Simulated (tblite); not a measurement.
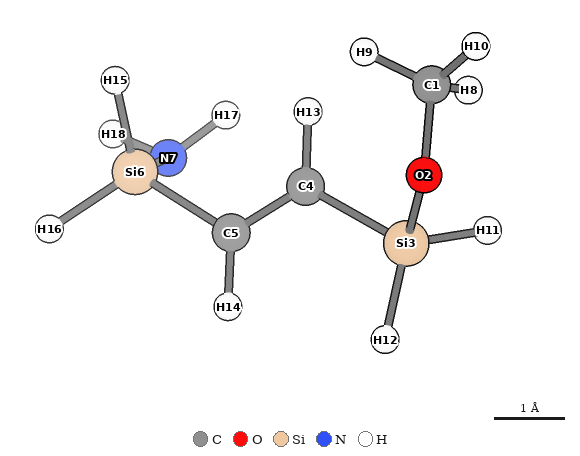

This is the input geometry for a relaxation of C3H11NOSi2. A ball-and-stick model, seen from a free direction.

Theory: GFN2-xTB geometry optimisation, gas phase (tblite 0.8.0).

```xyz
18

C     2.7506    1.0700   -0.3614
O     2.9340   -0.1364    0.3278
Si    1.8057   -1.2202   -0.4024
C     0.1852   -0.2957   -0.2925
C    -0.9169   -0.8359    0.1917
Si   -2.4703    0.1366    0.2679
N    -3.1935    0.0728   -1.3813
H     2.5222    0.8064   -1.4301
H     1.9282    1.6608    0.0458
H     3.7032    1.5970   -0.3285
H     2.1765   -1.2999   -1.8048
H     1.7354   -2.4976    0.3018
H     0.1664    0.7429   -0.6181
H    -0.9073   -1.8613    0.5223
H    -2.2363    1.5428    0.6868
H    -3.4677   -0.4927    1.1659
H    -2.5635    0.5516   -2.0463
H    -4.1607    0.4651   -1.3858
```

**Where does the relaxation end?**

The largest move after the best rigid fit is that of H14, 1.69 Å. By element the largest moves are H 1.69 Å, C 0.60 Å, N 0.59 Å, O 0.31 Å, Si 0.26 Å. Near-neighbour distances that change, for instance: O2–Si3 1.727 → 1.628 Å, Si6–N7 1.802 → 1.725 Å, C5–Si6 1.834 → 1.881 Å, N7–H18 1.044 → 1.007 Å. Bond angles that change, for instance: C1–O2–Si3 104.3° → 128.8°, O2–Si3–H12 112.1° → 98.3°, Si6–N7–H17 109.1° → 119.0°. Among other motions, groups turn about Si3–C4 by about 80°, C5–Si6 by about 75°, C1–O2 by about 45°. After 198 geometry steps the energy has fallen by 19.6 kcal/mol. The run took 2.5 s on 1 thread of Intel(R) Xeon(R) Platinum 8259CL CPU @ 2.50GHz (shared host).

Step by step:

```csv
step,"E − E(0), kcal/mol"
0,0.00
1,-4.85
2,-6.90
3,-7.54
4,-9.08
5,-10.11
6,-11.22
7,-12.32
8,-13.46
9,-14.40
10,-15.04
20,-17.46
30,-17.87
40,-18.06
50,-18.23
59,-18.36
69,-18.51
79,-18.62
89,-18.65
99,-18.68
109,-18.72
119,-18.76
129,-18.80
139,-18.94
149,-19.19
158,-19.30
168,-19.39
178,-19.50
188,-19.55
198,-19.57
```

Final geometry:

```xyz
18

C     3.2810    1.0946   -0.4727
O     3.0317   -0.1763    0.0415
Si    1.7760   -1.1693   -0.2542
C     0.1387   -0.3295    0.1617
C    -1.0537   -0.6197   -0.3551
Si   -2.6656    0.2267    0.1194
N    -3.7358   -0.0866   -1.1963
H     3.6821    1.0239   -1.4876
H     2.3727    1.7023   -0.4993
H     4.0184    1.5817    0.1674
H     1.7370   -1.5875   -1.6628
H     2.1396   -2.2459    0.6575
H     0.1805    0.4638    0.9042
H    -1.1066   -1.4144   -1.0906
H    -2.4013    1.6515    0.3987
H    -3.3059   -0.3797    1.2900
H    -3.4051    0.0523   -2.1378
H    -4.6925    0.2183   -1.1253
```

The end point in the same view:

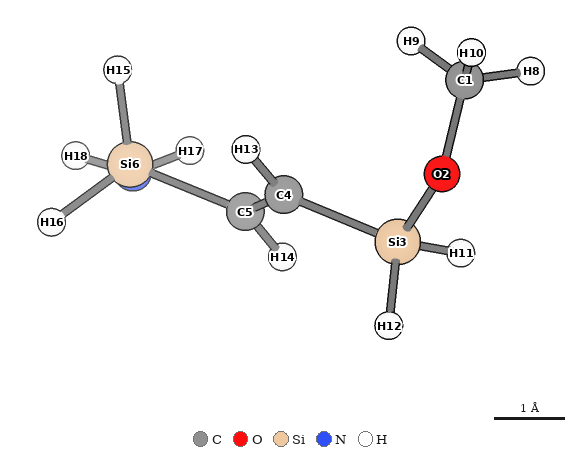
